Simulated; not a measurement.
## C2H8AlN: geometry relaxation (part 2 of 2)

C2H8AlN; RKS PBE0-D4/def2-TZVP. The geometry is a transition state displaced along its imaginary mode. The reaction was set up to form N2–H4 and to break Al1–N2 and C3–H4 (atoms counted from 1 in the order of the input); sticks are drawn by distance alone.

Geometry of the input (Å):
```
Al -0.1517  0.2460  -0.1984
N  0.9984  -1.2366  -0.1572
C  -1.5563  -0.9978  -0.2933
H  -0.4896  -1.5301  0.0816
C  0.4828  1.9858  0.3900
H  1.5329  -1.4350  0.6757
H  1.4874  -1.6009  -0.9610
H  -2.5495  -0.8560  0.1626
H  -1.6727  -1.5647  -1.2335
H  0.9559  1.8982  1.3732
H  1.2580  2.3467  -0.2938
H  -0.2957  2.7443  0.4541
```

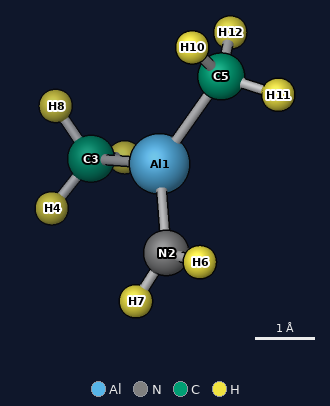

Figure 1. The geometry at step 24 of the log (ball-and-stick view, seen at a tilt; atoms are numbered from 1 in the order of the input).

Trajectory as extended XYZ, continued:
```
12
Properties=species:S:1:pos:R:3:forces:R:3 step=4 energy=-10286.27741
Al   -0.0509    0.1382   -0.1533    0.4464  -0.4348   0.1018
N     1.1961   -1.2011   -0.1361    1.0356   0.1509  -0.2156
C    -1.6197   -0.9748   -0.3154   -0.0232   0.0679  -0.1457
H    -0.9645   -1.7406    0.1187   -0.6749  -0.4622   0.1706
C     0.4651    1.9519    0.3610   -0.0777  -0.0360  -0.0362
H     1.7863   -1.3355    0.6881   -0.0860   0.1729  -0.5371
H     1.7138   -1.5408   -0.9568   -0.4003   0.2460   0.6887
H    -2.5371   -0.8555    0.2548   -0.0737   0.1416  -0.0528
H    -1.8370   -1.3472   -1.3221   -0.0869   0.1655   0.0306
H     0.8836    1.8904    1.3734   -0.0020   0.0351   0.0005
H     1.2805    2.3010   -0.2813   -0.0210  -0.0063   0.0046
H    -0.3162    2.7141    0.3688   -0.0364  -0.0408  -0.0095
12
Properties=species:S:1:pos:R:3:forces:R:3 step=6 energy=-10286.80640
Al    0.0629    0.0202   -0.0948   -0.1329   0.0218   0.0492
N     1.4060   -1.1561   -0.1068    0.2183  -0.0133  -0.3226
C    -1.6165   -0.9557   -0.3289    0.1527  -0.4785   0.2580
H    -1.2862   -1.9155    0.1391   -0.4103   0.4341  -0.3364
C     0.4269    1.8974    0.3753   -0.0342  -0.2276   0.0689
H     2.1265   -1.1708    0.5928    0.3313   0.1036  -0.1010
H     1.6839   -1.7184   -0.9053   -0.1774   0.0131   0.4280
H    -2.5003   -0.6092    0.2169    0.0889   0.0980  -0.1275
H    -1.9134   -1.1894   -1.3587    0.0320   0.0702   0.1109
H     0.8276    1.9248    1.3971   -0.0430   0.0557  -0.0037
H     1.2181    2.3042   -0.2634   -0.0638  -0.0180  -0.0259
H    -0.4357    2.5685    0.3365    0.0384  -0.0593   0.0021
12
Properties=species:S:1:pos:R:3:forces:R:3 step=9 energy=-10287.16825
Al    0.0944   -0.0584   -0.0331   -0.0507   0.0223   0.0166
N     1.5298   -1.1001   -0.1171    0.1548  -0.1242  -0.0966
C    -1.6227   -0.9511   -0.3434    0.0496  -0.1014   0.1074
H    -1.5593   -1.9373    0.1412   -0.0828   0.1245  -0.1119
C     0.4030    1.8212    0.4329   -0.0099  -0.0758   0.0106
H     2.4451   -0.8397    0.2227   -0.0883  -0.0325  -0.1751
H     1.5712   -1.9995   -0.5808   -0.0134   0.1667   0.2550
H    -2.4734   -0.4218    0.0967    0.0401   0.0067  -0.0331
H    -1.8573   -1.1273   -1.3982    0.0384   0.0287   0.0248
H     0.8229    1.9196    1.4398   -0.0151  -0.0074   0.0038
H     1.1412    2.2519   -0.2520   -0.0226   0.0160   0.0014
H    -0.4951    2.4425    0.3912   -0.0002  -0.0236  -0.0029
12
Properties=species:S:1:pos:R:3:forces:R:3 step=11 energy=-10287.21578
Al    0.1259   -0.0932   -0.0061   -0.1190   0.0719   0.0251
N     1.5722   -1.1090   -0.1279    0.1145  -0.0858  -0.0152
C    -1.6136   -0.9311   -0.3290    0.0858  -0.0112   0.0051
H    -1.6565   -1.9403    0.0909   -0.0204  -0.0094  -0.0068
C     0.3805    1.7955    0.4368    0.0295  -0.0417  -0.0237
H     2.5201   -0.7870   -0.0092   -0.0443   0.0095   0.0038
H     1.5749   -2.0958   -0.3340   -0.0239   0.0363   0.0039
H    -2.4443   -0.3568    0.0881    0.0025   0.0108   0.0126
H    -1.7967   -1.0274   -1.4043   -0.0198  -0.0057  -0.0165
H     0.8138    1.9058    1.4362    0.0034   0.0127   0.0099
H     1.0752    2.2742   -0.2606    0.0037   0.0169   0.0059
H    -0.5516    2.3653    0.4191   -0.0120  -0.0042  -0.0042
12
Properties=species:S:1:pos:R:3:forces:R:3 step=14 energy=-10287.21826
Al    0.1296   -0.0951   -0.0034    0.0323  -0.0132  -0.0039
N     1.5770   -1.1170   -0.1171   -0.0389   0.0223   0.0043
C    -1.6062   -0.9343   -0.3199   -0.0701  -0.0301  -0.0352
H    -1.6255   -1.9850   -0.0100    0.0043   0.0629  -0.0187
C     0.3819    1.7977    0.4165   -0.0073   0.0202   0.0153
H     2.5235   -0.7952    0.0022    0.0120  -0.0047   0.0004
H     1.5703   -2.1048   -0.3128    0.0099  -0.0043  -0.0004
H    -2.4158   -0.4145    0.2038    0.0408  -0.0351  -0.0271
H    -1.8567   -0.9138   -1.3891    0.0142   0.0038   0.0823
H     0.7496    1.9275    1.4408   -0.0108  -0.0034  -0.0236
H     1.1198    2.2665   -0.2426   -0.0074  -0.0110   0.0069
H    -0.5476    2.3682    0.3314    0.0209  -0.0074  -0.0003
12
Properties=species:S:1:pos:R:3:forces:R:3 step=17 energy=-10287.22068
Al    0.1328   -0.0976   -0.0101   -0.0007  -0.0033   0.0223
N     1.5799   -1.1203   -0.1041    0.0164  -0.0083  -0.0015
C    -1.6071   -0.9373   -0.3040   -0.0967  -0.0532  -0.0672
H    -1.5800   -2.0245   -0.1593   -0.0049   0.1221  -0.0146
C     0.3825    1.8007    0.3864    0.0117   0.0358   0.0130
H     2.5257   -0.8001    0.0311   -0.0182  -0.0028  -0.0159
H     1.5771   -2.1086   -0.2996   -0.0015   0.0151   0.0140
H    -2.3785   -0.5280    0.3606    0.0791  -0.0429  -0.0662
H    -1.9525   -0.7579   -1.3329    0.0275  -0.0205   0.1324
H     0.6369    1.9491    1.4432   -0.0174  -0.0041  -0.0484
H     1.2013    2.2348   -0.1977   -0.0304  -0.0165   0.0245
H    -0.5180    2.3898    0.1862    0.0350  -0.0214   0.0077
12
Properties=species:S:1:pos:R:3:forces:R:3 step=19 energy=-10287.22256
Al    0.1329   -0.0991   -0.0072   -0.0021   0.0008   0.0032
N     1.5800   -1.1217   -0.0982    0.0257  -0.0076  -0.0009
C    -1.6072   -0.9375   -0.3026    0.0507   0.0143   0.0272
H    -1.5668   -2.0254   -0.2168   -0.0022  -0.0441   0.0044
C     0.3823    1.8008    0.3796    0.0010  -0.0180  -0.0220
H     2.5272   -0.7964    0.0143   -0.0301  -0.0158  -0.0027
H     1.5751   -2.1143   -0.2711    0.0060   0.0222   0.0032
H    -2.3586   -0.5730    0.4027   -0.0237   0.0100   0.0262
H    -1.9821   -0.7060   -1.3036   -0.0256   0.0177  -0.0564
H     0.5979    1.9588    1.4411    0.0004   0.0040   0.0244
H     1.2238    2.2210   -0.1785    0.0114   0.0078  -0.0025
H    -0.5047    2.3929    0.1405   -0.0117   0.0086  -0.0041
12
Properties=species:S:1:pos:R:3:forces:R:3 step=22 energy=-10287.22375
Al    0.1368   -0.1007   -0.0103   -0.0284   0.0050  -0.0055
N     1.5826   -1.1236   -0.1031    0.0109   0.0167   0.0038
C    -1.6059   -0.9387   -0.2936    0.0074   0.0053   0.0025
H    -1.5617   -2.0303   -0.2529    0.0016   0.0020  -0.0003
C     0.3826    1.8012    0.3705    0.0042  -0.0057  -0.0013
H     2.5284   -0.7967    0.0091    0.0090  -0.0059  -0.0009
H     1.5790   -2.1158   -0.2737    0.0023  -0.0158  -0.0022
H    -2.3384   -0.6057    0.4482   -0.0021  -0.0022   0.0021
H    -2.0122   -0.6661   -1.2739   -0.0028   0.0022   0.0006
H     0.5273    1.9671    1.4437   -0.0030   0.0021   0.0007
H     1.2632    2.2102   -0.1336    0.0014  -0.0013   0.0036
H    -0.4819    2.3993    0.0695   -0.0006  -0.0024  -0.0031
12
Properties=species:S:1:pos:R:3:forces:R:3 step=24 energy=-10287.22385
Al    0.1362   -0.1012   -0.0148    0.0060   0.0070   0.0103
N     1.5851   -1.1210   -0.1113   -0.0040  -0.0165   0.0134
C    -1.6075   -0.9377   -0.2921   -0.0047  -0.0007  -0.0038
H    -1.5608   -2.0294   -0.2593   -0.0020  -0.0005  -0.0030
C     0.3832    1.7996    0.3690   -0.0013   0.0049   0.0001
H     2.5305   -0.7957    0.0111   -0.0035   0.0003  -0.0076
H     1.5820   -2.1160   -0.2683    0.0014   0.0126  -0.0060
H    -2.3365   -0.6119    0.4567    0.0098  -0.0010  -0.0012
H    -2.0211   -0.6590   -1.2678    0.0010  -0.0014   0.0052
H     0.5147    1.9671    1.4440   -0.0054  -0.0049  -0.0073
H     1.2707    2.2067   -0.1244   -0.0008  -0.0015   0.0023
H    -0.4768    2.3986    0.0570    0.0035   0.0017  -0.0024
12
Properties=species:S:1:pos:R:3:forces:R:3 step=27 energy=-10287.22519
Al    0.1396   -0.1019   -0.0165   -0.0032   0.0004   0.0094
N     1.5868   -1.1236   -0.1135    0.0021   0.0031  -0.0033
C    -1.6063   -0.9394   -0.2776   -0.0245  -0.0039  -0.0096
H    -1.5524   -2.0316   -0.3024   -0.0017   0.0230   0.0004
C     0.3833    1.8006    0.3598    0.0117   0.0514   0.0142
H     2.5333   -0.7953   -0.0099    0.0008  -0.0021   0.0003
H     1.5840   -2.1170   -0.2795   -0.0010   0.0007  -0.0006
H    -2.3091   -0.6578    0.5141    0.0178  -0.0083  -0.0186
H    -2.0577   -0.6129   -1.2219    0.0100  -0.0093   0.0277
H     0.4031    1.9845    1.4417   -0.0071  -0.0103  -0.0624
H     1.3256    2.1856   -0.0449   -0.0474  -0.0174   0.0227
H    -0.4305    2.4090   -0.0494    0.0424  -0.0274   0.0198
12
Properties=species:S:1:pos:R:3:forces:R:3 step=29 energy=-10287.22623
Al    0.1431   -0.1016   -0.0194    0.0062  -0.0043   0.0123
N     1.5899   -1.1227   -0.1287   -0.0003  -0.0060  -0.0093
C    -1.6050   -0.9394   -0.2601    0.0031   0.0058   0.0053
H    -1.5450   -2.0288   -0.3249   -0.0043  -0.0081  -0.0031
C     0.3838    1.8010    0.3539    0.0000   0.0666   0.0283
H     2.5382   -0.7963   -0.0365   -0.0043   0.0004   0.0024
H     1.5832   -2.1158   -0.2968    0.0021   0.0030   0.0006
H    -2.2842   -0.6916    0.5620    0.0022  -0.0010  -0.0018
H    -2.0862   -0.5818   -1.1767   -0.0055  -0.0020  -0.0031
H     0.2759    2.0014    1.4289    0.0111  -0.0076  -0.1033
H     1.3746    2.1620    0.0555   -0.0805  -0.0125   0.0295
H    -0.3683    2.4137   -0.1573    0.0703  -0.0342   0.0421
12
Properties=species:S:1:pos:R:3:forces:R:3 step=32 energy=-10287.22762
Al    0.1448   -0.1012   -0.0180    0.0043  -0.0020  -0.0027
N     1.5908   -1.1208   -0.1519    0.0107  -0.0026   0.0016
C    -1.6041   -0.9429   -0.2427   -0.0089  -0.0061  -0.0017
H    -1.5414   -2.0314   -0.3271    0.0009   0.0115   0.0013
C     0.3845    1.8021    0.3538    0.0067   0.0332   0.0050
H     2.5405   -0.7962   -0.0644   -0.0163  -0.0011  -0.0006
H     1.5817   -2.1136   -0.3216    0.0009   0.0065  -0.0010
H    -2.2697   -0.7128    0.5958    0.0040  -0.0011  -0.0052
H    -2.1047   -0.5731   -1.1444    0.0043  -0.0013   0.0091
H     0.1608    2.0261    1.4035    0.0004  -0.0070  -0.0245
H     1.4069    2.1418    0.1629   -0.0231  -0.0108   0.0052
H    -0.2902    2.4221   -0.2461    0.0161  -0.0193   0.0135
12
Properties=species:S:1:pos:R:3:forces:R:3 step=35 energy=-10287.22826
Al    0.1466   -0.1025   -0.0183    0.0005   0.0003   0.0017
N     1.5930   -1.1192   -0.1662    0.0000  -0.0041  -0.0013
C    -1.6044   -0.9437   -0.2282   -0.0024  -0.0021  -0.0020
H    -1.5411   -2.0303   -0.3317   -0.0012   0.0060   0.0004
C     0.3849    1.8011    0.3525   -0.0001  -0.0026   0.0011
H     2.5419   -0.7921   -0.0824   -0.0026   0.0007  -0.0012
H     1.5857   -2.1103   -0.3449    0.0015   0.0022   0.0011
H    -2.2558   -0.7289    0.6253    0.0037  -0.0014  -0.0029
H    -2.1207   -0.5592   -1.1146    0.0007  -0.0020   0.0038
H     0.0688    2.0424    1.3733   -0.0021   0.0019  -0.0024
H     1.4247    2.1228    0.2495   -0.0030   0.0017  -0.0005
H    -0.2238    2.4200   -0.3144    0.0050  -0.0008   0.0021
12
Properties=species:S:1:pos:R:3:forces:R:3 step=37 energy=-10287.22850
Al    0.1477   -0.1035   -0.0181   -0.0001   0.0008   0.0004
N     1.5941   -1.1186   -0.1749   -0.0030   0.0024   0.0007
C    -1.6044   -0.9443   -0.2198    0.0007   0.0014  -0.0009
H    -1.5414   -2.0292   -0.3382   -0.0009   0.0006  -0.0004
C     0.3851    1.8004    0.3516   -0.0034   0.0036   0.0069
H     2.5425   -0.7894   -0.0940    0.0026  -0.0006  -0.0012
H     1.5882   -2.1092   -0.3563    0.0013  -0.0025   0.0000
H    -2.2454   -0.7416    0.6444    0.0004  -0.0012  -0.0005
H    -2.1317   -0.5484   -1.0944   -0.0008  -0.0013   0.0013
H     0.0140    2.0538    1.3511    0.0064   0.0007  -0.0169
H     1.4320    2.1123    0.3023   -0.0145   0.0009   0.0007
H    -0.1808    2.4180   -0.3539    0.0115  -0.0046   0.0100
12
Properties=species:S:1:pos:R:3:forces:R:3 step=40 energy=-10287.22869
Al    0.1481   -0.1047   -0.0166   -0.0004   0.0006  -0.0053
N     1.5948   -1.1178   -0.1839    0.0011   0.0064   0.0048
C    -1.6047   -0.9458   -0.2097   -0.0032  -0.0003   0.0013
H    -1.5409   -2.0270   -0.3582   -0.0001   0.0019   0.0003
C     0.3853    1.8000    0.3493   -0.0020   0.0101   0.0038
H     2.5426   -0.7863   -0.1056    0.0008  -0.0031  -0.0014
H     1.5907   -2.1081   -0.3667   -0.0007  -0.0021  -0.0014
H    -2.2295   -0.7690    0.6720    0.0009  -0.0017  -0.0026
H    -2.1504   -0.5284   -1.0627    0.0017  -0.0010   0.0029
H    -0.0504    2.0724    1.3169    0.0055  -0.0014  -0.0113
H     1.4367    2.0997    0.3665   -0.0100  -0.0026   0.0005
H    -0.1223    2.4153   -0.4013    0.0065  -0.0069   0.0085
12
Properties=species:S:1:pos:R:3:forces:R:3 step=42 energy=-10287.22872
Al    0.1479   -0.1042   -0.0174   -0.0006  -0.0012   0.0010
N     1.5946   -1.1177   -0.1833    0.0016   0.0040   0.0014
C    -1.6048   -0.9461   -0.2089   -0.0006  -0.0001  -0.0005
H    -1.5402   -2.0265   -0.3628    0.0002   0.0001  -0.0002
C     0.3853    1.8003    0.3486   -0.0003   0.0001  -0.0006
H     2.5426   -0.7865   -0.1059    0.0003  -0.0022  -0.0007
H     1.5902   -2.1079   -0.3671   -0.0011  -0.0004  -0.0005
H    -2.2269   -0.7745    0.6756    0.0005  -0.0003   0.0000
H    -2.1537   -0.5251   -1.0580   -0.0003  -0.0001   0.0004
H    -0.0558    2.0747    1.3127   -0.0006  -0.0002   0.0004
H     1.4368    2.0984    0.3720    0.0008  -0.0003   0.0002
H    -0.1162    2.4154   -0.4057    0.0000   0.0005  -0.0007
12
Properties=species:S:1:pos:R:3:forces:R:3 step=45 energy=-10287.22876
Al    0.1477   -0.1039   -0.0169   -0.0006  -0.0019   0.0005
N     1.5942   -1.1171   -0.1847    0.0028   0.0002  -0.0004
C    -1.6048   -0.9473   -0.2043   -0.0031  -0.0009  -0.0010
H    -1.5384   -2.0240   -0.3819   -0.0005   0.0031   0.0005
C     0.3855    1.8012    0.3459    0.0004   0.0044  -0.0004
H     2.5426   -0.7866   -0.1086   -0.0007  -0.0005  -0.0001
H     1.5893   -2.1069   -0.3707   -0.0018   0.0012   0.0005
H    -2.2154   -0.7974    0.6924    0.0023  -0.0006  -0.0027
H    -2.1669   -0.5101   -1.0364    0.0016  -0.0014   0.0029
H    -0.0863    2.0858    1.2924    0.0010  -0.0010  -0.0025
H     1.4378    2.0921    0.4023   -0.0029  -0.0007   0.0001
H    -0.0854    2.4143   -0.4297    0.0014  -0.0020   0.0026
```

Summary:

- outcome: converged
- total energy: −10287.2288 eV
- mean-field energy: −10287.0695 eV
- dispersion energy: −0.1593 eV
- SCF solution under orbital rotations: stable
- largest force (length of the vector) at the end: 0.004 eV/Å
- dipole moment: 0.64 D
- hardware: 4 threads of Intel Xeon @ 2.50GHz, 180 GiB of memory available, shared host
- wall time: 3.7 min (CPU time 12 min)
- peak memory: 0.43 GiB
